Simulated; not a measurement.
# Simulated STM of Mo2CO2 MXene, 2 layers, AA, part 3 of 3

Aim: Tersoff-Hamann images and vacuum spectra of Mo2CO2 MXene, 2 layers, AA.

Plane-wave DFT, LDA, built-in PAW (the session's first sound run).

So far. Step 2 (Relaxation): The lattice constant a goes from 3.025 to 3.052 Å.

## 3. Band densities for the images (continued)

Level of this step: plane-wave DFT, LDA, built-in PAW; Tersoff-Hamann images.

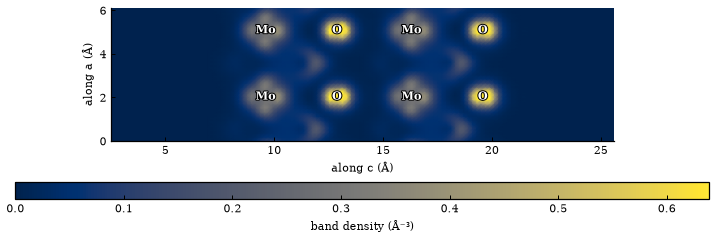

Band density in the ca plane at fractional y = 0.333, with atoms of Mo and O within 0.2 Å of it. The far vacuum is left out of the map.

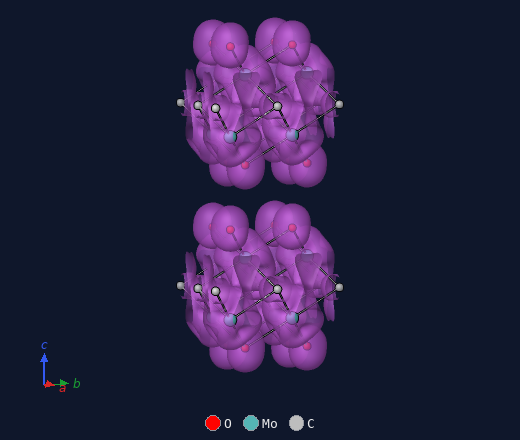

Surface of band density = 0.08 Å⁻³, which holds about 70 % of the integral of its size. 2×2×1 cells are drawn.

By hand: a state at energy E under a flat barrier decays with κ = 0.512 √(barrier in eV) Å⁻¹. For the window at +1 V the mean barrier is 6.47 − (+0.50) = 5.97 eV, so κ = 1.25 Å⁻¹ for states at the zone centre; the fit gives 1.35 Å⁻¹. It is larger, as for states with momentum along the surface, which decay faster.

Over the biases and setpoints the corrugation runs from 0.061 to 0.18 Å.

## 4. The same run with other settings

A run with a changed input: it repeats the earlier run that gave the images with kpoints.mp_grid.grid from [24, 24, 1] to [6, 6, 1]; its output block differs too.

Input file input.yaml:

```yaml
crystal:
  lattice:
    - [3.0523739673, 0.0, 0.0]
    - [-1.5261869837, 2.6434333975, 0.0]
    - [0.0, 0.0, 28.0844299744]
  atoms:
    - { symbol: O, position: [0.3333333333, 0.6666666667, 0.3026588045] }
    - { symbol: Mo, position: [0.6666666667, 0.3333333333, 0.3413368669] }
    - { symbol: C, position: [0.0, 0.0, 0.3808075024] }
    - { symbol: Mo, position: [0.3333333333, 0.6666666667, 0.4202563922] }
    - { symbol: O, position: [0.6666666667, 0.3333333333, 0.458850842] }
    - { symbol: O, position: [0.3333333333, 0.6666666667, 0.541149158] }
    - { symbol: Mo, position: [0.6666666667, 0.3333333333, 0.5797436078] }
    - { symbol: C, position: [0.0, 0.0, 0.6191924976] }
    - { symbol: Mo, position: [0.3333333333, 0.6666666667, 0.6586631331] }
    - { symbol: O, position: [0.6666666667, 0.3333333333, 0.6973411955] }
kpoints:
  mp_grid: { grid: [6, 6, 1] }
hamiltonian:
  xc: lda
scf:
  occupations: { method: fermi_dirac, width: 0.05 }
  convergence: { dr2_threshold: 1.0e-09 }
  n_extra_bands: 18
efield:
  axis: 3
  dipole_correction: true
  ramp_position: 0.97
  ramp_width: 0.06
output:
  band_densities: [{ e_range: [-1.5, 0] }, { e_range: [0, 1.5] }]
  write_potential: true
  write_density: true
  volumetric_format: npy
```

Started as:

```bash
$ dft run input.yaml --threads 2 --pin off --max-ram 3072MiB --backend cpu --events-out ev --progress --plain --runs-dir out
```

Numbers of over 12 decimals in the logs are rounded to 6 here.

What it wrote:

```text
[...]
Crystal: 10 atoms, lattice volume = 226.606 Å³
Basis set: ecut = 420 eV, 4401 PW (Γ)
Bands: 62, of which v1, the nominal top of the filled ones, is band 44 counted from 1 (43 counted from 0)
Symmetry: 6 space group operations
k-points: 7 of 36 (time reversal used)
[...]
SCF iter   1: F=—  HF=-22077.965024 eV  |F-HF|=—  |Δ(HF+E_count)|=         —  Δρ=8.93e-3  dr2=2.33e-1  ethr=1.77e-3  p=0.000 e·Å  D=6.01e-14 V/Å  ΔV_dip=-0.00 eV  dr2_dipole=2.36e-7  V_vac-E_F(+/−)=6.13/6.13 eV  ⟨swp⟩=8.7  Hψ=2295  notcnv=0  defer=15
[...]
SCF iter   9: F=-22077.926633 eV  HF=-22077.926633 eV  |F-HF|=9.09e-11  |Δ(HF+E_count)|=   7.96e-9  Δρ=2.48e-7  dr2=2.81e-10  ethr=1.14e-12  p=0.000 e·Å  D=9.76e-10 V/Å  ΔV_dip=-0.00 eV  dr2_dipole=8.80e-15  V_vac-E_F(+/−)=6.58/6.58 eV  ⟨swp⟩=15.6  Hψ=1670  notcnv=0
SCF 1 converged in 9 iterations: F = -22077.926633 eV  dr2 = 2.81e-10
[...]
SCF converged after 9 iterations
Free energy (F): -22077.926633 eV
[...]
Internal energy: -22077.871146 eV  (E = F + TS)
E sigma→0 (E₀):  -22077.898890 eV
Entropy (-TS):   -0.055487 eV (-5.549 meV/atom)
Fermi energy:    3.825533 eV
Dipole field:    D = 0.000000 V/Å  (p = 0.000000 e·Å, saw-weighted, corrected)
Work function:   Φ+ = 6.5787 eV   Φ− = 6.5786 eV
[...]
--- Band table (eV; the first three rows and the last of 7) ---
  k-point 0: bands = [... 40 lower, 1.5620, 1.6081, 1.6081, 1.7790, 3.3572, 3.4337, 4.2478, 4.2478, ... 14 higher]
  k-point 1: bands = [... 40 lower, 1.9839, 2.2047, 2.8770, 2.9275, 3.7662, 3.8932, 4.6465, 4.6866, ... 14 higher]
  k-point 2: bands = [... 40 lower, 1.6190, 1.8805, 3.6932, 3.7126, 4.5041, 4.6418, 5.0853, 5.1581, ... 14 higher]
  k-point 6: bands = [... 40 lower, 3.3074, 3.3558, 3.3991, 3.3991, 3.5356, 3.5356, 5.5160, 5.5160, ... 14 higher]
--- Band densities, each state counted as filled ---
  window                                       electrons  max residual (eV)  cut levels
  e_range: [-1.5, 0]                            5.444444             3.7e-6           0
  e_range: [0, 1.5]                             8.555556             4.1e-4           0
```

Wall time 7.1 s (2 threads of Arm Neoverse V1, shared host); peak memory 0.49 GiB.

```
                                      quantity  this run  earlier run  difference
                work function, upper face (eV)     6.579        6.470        0.11
                decay constant at -1.5 V (Å⁻¹)     1.475        1.466      0.0089
corrugation at -1.5 V, setpoint from 3.5 Å (Å)    0.1770       0.1523       0.025
                decay constant at +1.5 V (Å⁻¹)     1.360        1.369     -0.0093
corrugation at +1.5 V, setpoint from 3.5 Å (Å)   0.09557       0.1199      -0.024
```

What moves beyond 0.01 in its unit (for the dipole 0.5 % and 5e-5 e·Å, for corrugations under 0.1 Å a tenth of their size): work function, upper face (+0.108 eV), corrugation at -1.5 V, setpoint from 3.5 Å (+0.0247 Å) and corrugation at +1.5 V, setpoint from 3.5 Å (-0.0243 Å).

The change shows in the results, which are not taken further.

## 5. Outcome

| Property | Result |
| --- | --- |
| work function | 6.47 eV |
| filled states, sample bias -1 V, setpoint the mean density at 3.5 Å | corrugation 0.16 Å, highest over O |
| filled states, sample bias -1.5 V, setpoint the mean density at 3.5 Å | corrugation 0.15 Å, highest over O |
| filled states, sample bias -2.5 V, setpoint the mean density at 3.5 Å | corrugation 0.18 Å, highest over O |
| empty states, sample bias +1 V, setpoint the mean density at 3.5 Å | corrugation 0.12 Å, highest over O |
| empty states, sample bias +1.5 V, setpoint the mean density at 3.5 Å | corrugation 0.12 Å, highest over O |
| empty states, sample bias +2.5 V, setpoint the mean density at 3.5 Å | corrugation 0.061 Å, highest over O |

What this shows: The bright spots lie over O in the filled states and over O in the empty states, with corrugations from 0.061 to 0.18 Å. Between 3 and 5 Å the density falls as exp(−2κz) with κ from 1.21 to 1.51 Å⁻¹, so the current drops by a factor of 11 to 21 per ångström. The Tersoff-Hamann model takes an s-wave tip and leaves out forces between tip and sample. The main runs have no spin polarisation; a magnetic state could lie lower and would change these results. Spin-orbit coupling is left out, which matters for the bands of elements this heavy. The MXene's terminations sit over the metal atoms of its far layer; the site over carbon or nitrogen, which some compounds prefer, was not run.

[Logs are printed without paths, hosts, clocks, repeated set-up lines and the standing remarks that a program may print on its own settings, such as how far it seeks lower states.]

[Hosts, paths, dates, database ids (printed as entryN), source tags and the programs' standing remarks are cut or masked in the printed files.]
